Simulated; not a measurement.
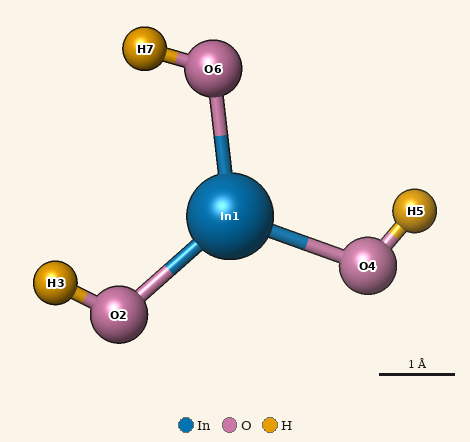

**Figure 1.** The starting structure (ball-and-stick view, seen on its broad side; atoms are numbered from 1 in the order of the input). Sticks mark near contacts. Bond lengths as drawn: H–O 0.96 Å and In–O 1.98 to 2.00 Å.

# InH3O3: molecular dynamics (part 1 of 4)

The run: molecular dynamics of InH3O3. Method and program: RKS PBE0-D4/def2-SVP.

It belongs to a series of runs on one base structure; here: dynamics from the start. Figures and captions count atoms from 1; the log counts them from 0 in places.

## Log
```
Engine: dft, aarch64-unknown-linux-gnu
Functional definition: PBE0
  parameter a = 0.25
  parameter kappa = 0.804
  parameter beta = 0.06672455060314922
  exchange = (1 - a)*pbe_x(kappa = kappa, mu = beta*pi^2/3) + a*exact_x
  correlation = pbe_c(beta = beta)
952 factors; integrals over basis functions are off by at most 2.4e-4 eV
mean field evaluation 1: about -11339.0859 eV, gradient 8.6e1 eV
mean field evaluation 2: about -11303.1938 eV, gradient 1.6e2 eV
mean field evaluation 4: about -11352.6379 eV, gradient 1.1e1 eV
mean field evaluation 8: about -11352.8499 eV, gradient 2.1e-1 eV
mean field -11352.84998893 eV, -417.2095418551 hartree, gradient 1.7e-5 eV, S^2 0.000000; 0 other end points of the search recorded, 0 dependent functions left out
the calculation of the forces begins
reference -11352.85002454 eV, -417.2095431636 hartree; 24, 24 occupied and 59, 59 virtual orbitals, 952 factors
md step     0: t =     0.00 fs  T =   500.0 K  F+E_penalty+E_count = -11352.93825938 eV  E_kin = 0.323150 eV  conserved = -11352.61510939 eV  (25 SCF iters)
these checks for a lower state are left out or cut short: starts, cluster_reference, orbital_swaps, neighbouring_geometries, increment
952 factors; integrals over basis functions are off by at most 2.4e-4 eV
mean field evaluation 16: about -11352.8417 eV, gradient 1.2e0 eV
mean field -11352.84538074 eV, -417.2093725074 hartree, gradient 2.1e-5 eV, S^2 0.000000; 0 other end points of the search recorded, 0 dependent functions left out
the calculation of the forces begins
reference -11352.84541639 eV, -417.2093738172 hartree; 24, 24 occupied and 59, 59 virtual orbitals, 952 factors
md step     1: t =     0.50 fs  T =   493.4 K  F+E_penalty+E_count = -11352.93381751 eV  E_kin = 0.318873 eV  conserved = -11352.61494493 eV  (27 SCF iters)
[... from here on the SCF iterations and repeated set-up lines of each step are left out, up to the last step ...]
md step     2: t =     1.00 fs  T =   476.4 K  F+E_penalty+E_count = -11352.92255085 eV  E_kin = 0.307927 eV  conserved = -11352.61462368 eV  (27 SCF iters)
md step     3: t =     1.50 fs  T =   456.4 K  F+E_penalty+E_count = -11352.90930956 eV  E_kin = 0.295000 eV  conserved = -11352.61430953 eV  (25 SCF iters)
md step     4: t =     2.00 fs  T =   440.6 K  F+E_penalty+E_count = -11352.89891708 eV  E_kin = 0.284773 eV  conserved = -11352.61414365 eV  (25 SCF iters)
md step     5: t =     2.50 fs  T =   432.9 K  F+E_penalty+E_count = -11352.89396044 eV  E_kin = 0.279772 eV  conserved = -11352.61418851 eV  (26 SCF iters)
md step     6: t =     3.00 fs  T =   432.3 K  F+E_penalty+E_count = -11352.89378501 eV  E_kin = 0.279372 eV  conserved = -11352.61441322 eV  (26 SCF iters)
md step     7: t =     3.50 fs  T =   433.6 K  F+E_penalty+E_count = -11352.89495419 eV  E_kin = 0.280240 eV  conserved = -11352.61471396 eV  (26 SCF iters)
md step     8: t =     4.00 fs  T =   430.0 K  F+E_penalty+E_count = -11352.89287586 eV  E_kin = 0.277923 eV  conserved = -11352.61495283 eV  (26 SCF iters)
md step     9: t =     4.50 fs  T =   416.2 K  F+E_penalty+E_count = -11352.88397384 eV  E_kin = 0.268969 eV  conserved = -11352.61500446 eV  (26 SCF iters)
md step    10: t =     5.00 fs  T =   391.2 K  F+E_penalty+E_count = -11352.86761610 eV  E_kin = 0.252801 eV  conserved = -11352.61481550 eV  (26 SCF iters)
md step    11: t =     5.50 fs  T =   359.6 K  F+E_penalty+E_count = -11352.84687445 eV  E_kin = 0.232419 eV  conserved = -11352.61445589 eV  (26 SCF iters)
md step    12: t =     6.00 fs  T =   330.0 K  F+E_penalty+E_count = -11352.82736455 eV  E_kin = 0.213249 eV  conserved = -11352.61411553 eV  (31 SCF iters)
md step    13: t =     6.50 fs  T =   309.9 K  F+E_penalty+E_count = -11352.81431009 eV  E_kin = 0.200307 eV  conserved = -11352.61400349 eV  (32 SCF iters)
md step    14: t =     7.00 fs  T =   302.0 K  F+E_penalty+E_count = -11352.80939778 eV  E_kin = 0.195200 eV  conserved = -11352.61419758 eV  (32 SCF iters)
md step    15: t =     7.50 fs  T =   301.8 K  F+E_penalty+E_count = -11352.80963753 eV  E_kin = 0.195062 eV  conserved = -11352.61457558 eV  (32 SCF iters)
md step    16: t =     8.00 fs  T =   300.6 K  F+E_penalty+E_count = -11352.80921074 eV  E_kin = 0.194309 eV  conserved = -11352.61490176 eV  (31 SCF iters)
md step    17: t =     8.50 fs  T =   291.0 K  F+E_penalty+E_count = -11352.80303873 eV  E_kin = 0.188049 eV  conserved = -11352.61498980 eV  (28 SCF iters)
md step    18: t =     9.00 fs  T =   270.5 K  F+E_penalty+E_count = -11352.78965725 eV  E_kin = 0.174850 eV  conserved = -11352.61480677 eV  (32 SCF iters)
md step    19: t =     9.50 fs  T =   243.4 K  F+E_penalty+E_count = -11352.77178700 eV  E_kin = 0.157321 eV  conserved = -11352.61446554 eV  (32 SCF iters)
md step    20: t =    10.00 fs  T =   217.4 K  F+E_penalty+E_count = -11352.75464892 eV  E_kin = 0.140506 eV  conserved = -11352.61414270 eV  (31 SCF iters)
md step    21: t =    10.50 fs  T =   200.0 K  F+E_penalty+E_count = -11352.74324223 eV  E_kin = 0.129257 eV  conserved = -11352.61398536 eV  (25 SCF iters)
md step    22: t =    11.00 fs  T =   194.9 K  F+E_penalty+E_count = -11352.74003225 eV  E_kin = 0.125981 eV  conserved = -11352.61405135 eV  (25 SCF iters)
md step    23: t =    11.50 fs  T =   200.7 K  F+E_penalty+E_count = -11352.74401115 eV  E_kin = 0.129712 eV  conserved = -11352.61429876 eV  (26 SCF iters)
md step    24: t =    12.00 fs  T =   211.5 K  F+E_penalty+E_count = -11352.75133118 eV  E_kin = 0.136717 eV  conserved = -11352.61461457 eV  (33 SCF iters)
md step    25: t =    12.50 fs  T =   220.1 K  F+E_penalty+E_count = -11352.75709028 eV  E_kin = 0.142233 eV  conserved = -11352.61485754 eV  (32 SCF iters)
md step    26: t =    13.00 fs  T =   220.7 K  F+E_penalty+E_count = -11352.75757153 eV  E_kin = 0.142666 eV  conserved = -11352.61490602 eV  (32 SCF iters)
md step    27: t =    13.50 fs  T =   212.6 K  F+E_penalty+E_count = -11352.75213442 eV  E_kin = 0.137421 eV  conserved = -11352.61471359 eV  (32 SCF iters)
md step    28: t =    14.00 fs  T =   200.4 K  F+E_penalty+E_count = -11352.74386822 eV  E_kin = 0.129510 eV  conserved = -11352.61435860 eV  (31 SCF iters)
md step    29: t =    14.50 fs  T =   192.3 K  F+E_penalty+E_count = -11352.73829997 eV  E_kin = 0.124264 eV  conserved = -11352.61403624 eV  (26 SCF iters)
md step    30: t =    15.00 fs  T =   195.6 K  F+E_penalty+E_count = -11352.74037522 eV  E_kin = 0.126423 eV  conserved = -11352.61395256 eV  (24 SCF iters)
md step    31: t =    15.50 fs  T =   212.3 K  F+E_penalty+E_count = -11352.75135434 eV  E_kin = 0.137180 eV  conserved = -11352.61417392 eV  (25 SCF iters)
md step    32: t =    16.00 fs  T =   237.2 K  F+E_penalty+E_count = -11352.76783716 eV  E_kin = 0.153271 eV  conserved = -11352.61456620 eV  (32 SCF iters)
md step    33: t =    16.50 fs  T =   261.3 K  F+E_penalty+E_count = -11352.78378099 eV  E_kin = 0.168890 eV  conserved = -11352.61489142 eV  (26 SCF iters)
md step    34: t =    17.00 fs  T =   277.2 K  F+E_penalty+E_count = -11352.79409769 eV  E_kin = 0.179124 eV  conserved = -11352.61497323 eV  (26 SCF iters)
md step    35: t =    17.50 fs  T =   282.5 K  F+E_penalty+E_count = -11352.79737707 eV  E_kin = 0.182583 eV  conserved = -11352.61479455 eV  (26 SCF iters)
md step    36: t =    18.00 fs  T =   281.2 K  F+E_penalty+E_count = -11352.79622740 eV  E_kin = 0.181750 eV  conserved = -11352.61447782 eV  (25 SCF iters)
md step    37: t =    18.50 fs  T =   280.4 K  F+E_penalty+E_count = -11352.79545168 eV  E_kin = 0.181255 eV  conserved = -11352.61419686 eV  (25 SCF iters)
md step    38: t =    19.00 fs  T =   286.7 K  F+E_penalty+E_count = -11352.79938261 eV  E_kin = 0.185299 eV  conserved = -11352.61408408 eV  (26 SCF iters)
md step    39: t =    19.50 fs  T =   302.7 K  F+E_penalty+E_count = -11352.80979835 eV  E_kin = 0.195617 eV  conserved = -11352.61418139 eV  (26 SCF iters)
md step    40: t =    20.00 fs  T =   326.1 K  F+E_penalty+E_count = -11352.82522790 eV  E_kin = 0.210788 eV  conserved = -11352.61443994 eV  (26 SCF iters)
md step    41: t =    20.50 fs  T =   351.1 K  F+E_penalty+E_count = -11352.84169268 eV  E_kin = 0.226942 eV  conserved = -11352.61475076 eV  (26 SCF iters)
md step    42: t =    21.00 fs  T =   370.5 K  F+E_penalty+E_count = -11352.85442673 eV  E_kin = 0.239444 eV  conserved = -11352.61498281 eV  (26 SCF iters)
md step    43: t =    21.50 fs  T =   379.0 K  F+E_penalty+E_count = -11352.85995106 eV  E_kin = 0.244927 eV  conserved = -11352.61502419 eV  (25 SCF iters)
md step    44: t =    22.00 fs  T =   375.9 K  F+E_penalty+E_count = -11352.85780211 eV  E_kin = 0.242968 eV  conserved = -11352.61483400 eV  (26 SCF iters)
md step    45: t =    22.50 fs  T =   366.1 K  F+E_penalty+E_count = -11352.85108962 eV  E_kin = 0.236599 eV  conserved = -11352.61449020 eV  (26 SCF iters)
md step    46: t =    23.00 fs  T =   357.5 K  F+E_penalty+E_count = -11352.84520504 eV  E_kin = 0.231023 eV  conserved = -11352.61418179 eV  (26 SCF iters)
md step    47: t =    23.50 fs  T =   357.1 K  F+E_penalty+E_count = -11352.84489501 eV  E_kin = 0.230789 eV  conserved = -11352.61410600 eV  (26 SCF iters)
md step    48: t =    24.00 fs  T =   366.7 K  F+E_penalty+E_count = -11352.85129063 eV  E_kin = 0.236967 eV  conserved = -11352.61432394 eV  (26 SCF iters)
md step    49: t =    24.50 fs  T =   381.1 K  F+E_penalty+E_count = -11352.86101183 eV  E_kin = 0.246308 eV  conserved = -11352.61470414 eV  (25 SCF iters)
md step    50: t =    25.00 fs  T =   391.7 K  F+E_penalty+E_count = -11352.86815167 eV  E_kin = 0.253135 eV  conserved = -11352.61501665 eV  (26 SCF iters)
md step    51: t =    25.50 fs  T =   391.0 K  F+E_penalty+E_count = -11352.86776485 eV  E_kin = 0.252674 eV  conserved = -11352.61509077 eV  (26 SCF iters)
md step    52: t =    26.00 fs  T =   376.9 K  F+E_penalty+E_count = -11352.85851645 eV  E_kin = 0.243609 eV  conserved = -11352.61490748 eV  (25 SCF iters)
md step    53: t =    26.50 fs  T =   353.5 K  F+E_penalty+E_count = -11352.84305886 eV  E_kin = 0.228478 eV  conserved = -11352.61458095 eV  (26 SCF iters)
md step    54: t =    27.00 fs  T =   328.1 K  F+E_penalty+E_count = -11352.82633656 eV  E_kin = 0.212060 eV  conserved = -11352.61427651 eV  (25 SCF iters)
md step    55: t =    27.50 fs  T =   307.8 K  F+E_penalty+E_count = -11352.81304477 eV  E_kin = 0.198920 eV  conserved = -11352.61412516 eV  (26 SCF iters)
md step    56: t =    28.00 fs  T =   296.1 K  F+E_penalty+E_count = -11352.80555973 eV  E_kin = 0.191384 eV  conserved = -11352.61417616 eV  (25 SCF iters)
md step    57: t =    28.50 fs  T =   292.0 K  F+E_penalty+E_count = -11352.80312416 eV  E_kin = 0.188732 eV  conserved = -11352.61439240 eV  (26 SCF iters)
md step    58: t =    29.00 fs  T =   290.5 K  F+E_penalty+E_count = -11352.80240236 eV  E_kin = 0.187728 eV  conserved = -11352.61467462 eV  (26 SCF iters)
md step    59: t =    29.50 fs  T =   284.9 K  F+E_penalty+E_count = -11352.79904685 eV  E_kin = 0.184151 eV  conserved = -11352.61489562 eV  (26 SCF iters)
md step    60: t =    30.00 fs  T =   270.4 K  F+E_penalty+E_count = -11352.78971395 eV  E_kin = 0.174773 eV  conserved = -11352.61494073 eV  (26 SCF iters)
md step    61: t =    30.50 fs  T =   246.1 K  F+E_penalty+E_count = -11352.77384358 eV  E_kin = 0.159084 eV  conserved = -11352.61475999 eV  (26 SCF iters)
md step    62: t =    31.00 fs  T =   216.5 K  F+E_penalty+E_count = -11352.75437037 eV  E_kin = 0.139953 eV  conserved = -11352.61441782 eV  (26 SCF iters)
md step    63: t =    31.50 fs  T =   189.6 K  F+E_penalty+E_count = -11352.73664889 eV  E_kin = 0.122557 eV  conserved = -11352.61409187 eV  (26 SCF iters)
md step    64: t =    32.00 fs  T =   172.9 K  F+E_penalty+E_count = -11352.72570087 eV  E_kin = 0.111721 eV  conserved = -11352.61397988 eV  (24 SCF iters)
md step    65: t =    32.50 fs  T =   168.8 K  F+E_penalty+E_count = -11352.72323344 eV  E_kin = 0.109075 eV  conserved = -11352.61415843 eV  (24 SCF iters)
md step    66: t =    33.00 fs  T =   173.3 K  F+E_penalty+E_count = -11352.72650838 eV  E_kin = 0.111992 eV  conserved = -11352.61451675 eV  (27 SCF iters)
md step    67: t =    33.50 fs  T =   178.2 K  F+E_penalty+E_count = -11352.73001394 eV  E_kin = 0.115179 eV  conserved = -11352.61483507 eV  (27 SCF iters)
md step    68: t =    34.00 fs  T =   176.2 K  F+E_penalty+E_count = -11352.72878862 eV  E_kin = 0.113852 eV  conserved = -11352.61493663 eV  (27 SCF iters)
md step    69: t =    34.50 fs  T =   164.6 K  F+E_penalty+E_count = -11352.72114760 eV  E_kin = 0.106362 eV  conserved = -11352.61478606 eV  (27 SCF iters)
md step    70: t =    35.00 fs  T =   146.7 K  F+E_penalty+E_count = -11352.70929337 eV  E_kin = 0.094811 eV  conserved = -11352.61448278 eV  (27 SCF iters)
md step    71: t =    35.50 fs  T =   129.4 K  F+E_penalty+E_count = -11352.69784002 eV  E_kin = 0.083653 eV  conserved = -11352.61418668 eV  (27 SCF iters)
md step    72: t =    36.00 fs  T =   119.6 K  F+E_penalty+E_count = -11352.69135374 eV  E_kin = 0.077319 eV  conserved = -11352.61403458 eV  (24 SCF iters)
md step    73: t =    36.50 fs  T =   120.9 K  F+E_penalty+E_count = -11352.69220540 eV  E_kin = 0.078119 eV  conserved = -11352.61408674 eV  (24 SCF iters)
md step    74: t =    37.00 fs  T =   132.0 K  F+E_penalty+E_count = -11352.69959927 eV  E_kin = 0.085284 eV  conserved = -11352.61431506 eV  (26 SCF iters)
md step    75: t =    37.50 fs  T =   147.6 K  F+E_penalty+E_count = -11352.70999749 eV  E_kin = 0.095374 eV  conserved = -11352.61462341 eV  (26 SCF iters)
md step    76: t =    38.00 fs  T =   160.5 K  F+E_penalty+E_count = -11352.71863970 eV  E_kin = 0.103757 eV  conserved = -11352.61488247 eV  (26 SCF iters)
md step    77: t =    38.50 fs  T =   165.0 K  F+E_penalty+E_count = -11352.72159289 eV  E_kin = 0.106622 eV  conserved = -11352.61497117 eV  (26 SCF iters)
md step    78: t =    39.00 fs  T =   159.1 K  F+E_penalty+E_count = -11352.71763436 eV  E_kin = 0.102806 eV  conserved = -11352.61482818 eV  (28 SCF iters)
md step    79: t =    39.50 fs  T =   146.4 K  F+E_penalty+E_count = -11352.70914069 eV  E_kin = 0.094638 eV  conserved = -11352.61450313 eV  (26 SCF iters)
md step    80: t =    40.00 fs  T =   134.7 K  F+E_penalty+E_count = -11352.70123199 eV  E_kin = 0.087068 eV  conserved = -11352.61416414 eV  (26 SCF iters)
md step    81: t =    40.50 fs  T =   131.7 K  F+E_penalty+E_count = -11352.69914567 eV  E_kin = 0.085129 eV  conserved = -11352.61401659 eV  (26 SCF iters)
md step    82: t =    41.00 fs  T =   140.7 K  F+E_penalty+E_count = -11352.70512180 eV  E_kin = 0.090959 eV  conserved = -11352.61416280 eV  (26 SCF iters)
md step    83: t =    41.50 fs  T =   158.4 K  F+E_penalty+E_count = -11352.71688136 eV  E_kin = 0.102363 eV  conserved = -11352.61451822 eV  (26 SCF iters)
md step    84: t =    42.00 fs  T =   176.4 K  F+E_penalty+E_count = -11352.72890574 eV  E_kin = 0.114036 eV  conserved = -11352.61486949 eV  (25 SCF iters)
md step    85: t =    42.50 fs  T =   186.7 K  F+E_penalty+E_count = -11352.73566575 eV  E_kin = 0.120644 eV  conserved = -11352.61502222 eV  (26 SCF iters)
md step    86: t =    43.00 fs  T =   185.2 K  F+E_penalty+E_count = -11352.73461715 eV  E_kin = 0.119704 eV  conserved = -11352.61491284 eV  (26 SCF iters)
md step    87: t =    43.50 fs  T =   174.3 K  F+E_penalty+E_count = -11352.72725030 eV  E_kin = 0.112631 eV  conserved = -11352.61461945 eV  (26 SCF iters)
md step    88: t =    44.00 fs  T =   160.4 K  F+E_penalty+E_count = -11352.71795847 eV  E_kin = 0.103661 eV  conserved = -11352.61429735 eV  (26 SCF iters)
md step    89: t =    44.50 fs  T =   151.0 K  F+E_penalty+E_count = -11352.71166480 eV  E_kin = 0.097569 eV  conserved = -11352.61409548 eV  (26 SCF iters)
md step    90: t =    45.00 fs  T =   150.7 K  F+E_penalty+E_count = -11352.71149788 eV  E_kin = 0.097404 eV  conserved = -11352.61409436 eV  (26 SCF iters)
md step    91: t =    45.50 fs  T =   159.7 K  F+E_penalty+E_count = -11352.71750546 eV  E_kin = 0.103222 eV  conserved = -11352.61428348 eV  (26 SCF iters)
md step    92: t =    46.00 fs  T =   173.6 K  F+E_penalty+E_count = -11352.72679119 eV  E_kin = 0.112216 eV  conserved = -11352.61457555 eV  (33 SCF iters)
md step    93: t =    46.50 fs  T =   185.7 K  F+E_penalty+E_count = -11352.73487688 eV  E_kin = 0.120035 eV  conserved = -11352.61484154 eV  (32 SCF iters)
md step    94: t =    47.00 fs  T =   190.0 K  F+E_penalty+E_count = -11352.73773680 eV  E_kin = 0.122783 eV  conserved = -11352.61495370 eV  (33 SCF iters)
md step    95: t =    47.50 fs  T =   184.0 K  F+E_penalty+E_count = -11352.73378435 eV  E_kin = 0.118946 eV  conserved = -11352.61483835 eV  (33 SCF iters)
md step    96: t =    48.00 fs  T =   170.9 K  F+E_penalty+E_count = -11352.72496463 eV  E_kin = 0.110436 eV  conserved = -11352.61452848 eV  (33 SCF iters)
md step    97: t =    48.50 fs  T =   157.8 K  F+E_penalty+E_count = -11352.71616017 eV  E_kin = 0.101980 eV  conserved = -11352.61417997 eV  (32 SCF iters)
md step    98: t =    49.00 fs  T =   152.8 K  F+E_penalty+E_count = -11352.71275083 eV  E_kin = 0.098749 eV  conserved = -11352.61400157 eV  (28 SCF iters)
md step    99: t =    49.50 fs  T =   159.9 K  F+E_penalty+E_count = -11352.71744881 eV  E_kin = 0.103333 eV  conserved = -11352.61411583 eV  (33 SCF iters)
md step   100: t =    50.00 fs  T =   176.4 K  F+E_penalty+E_count = -11352.72848110 eV  E_kin = 0.114021 eV  conserved = -11352.61445992 eV  (33 SCF iters)
```

The PBE0-D4/def2-SVP dynamics run behind this (7 atoms in its input) took 7.6 min of wall time on one thread of Arm Neoverse V2, with a peak memory of 0.17 GiB. Launch command: `dft run input.yaml --threads 1 --pin off --max-ram 2048MiB --backend cpu --events-out ev --progress --plain --runs-dir out`. The host was shared, and the program was a development build.
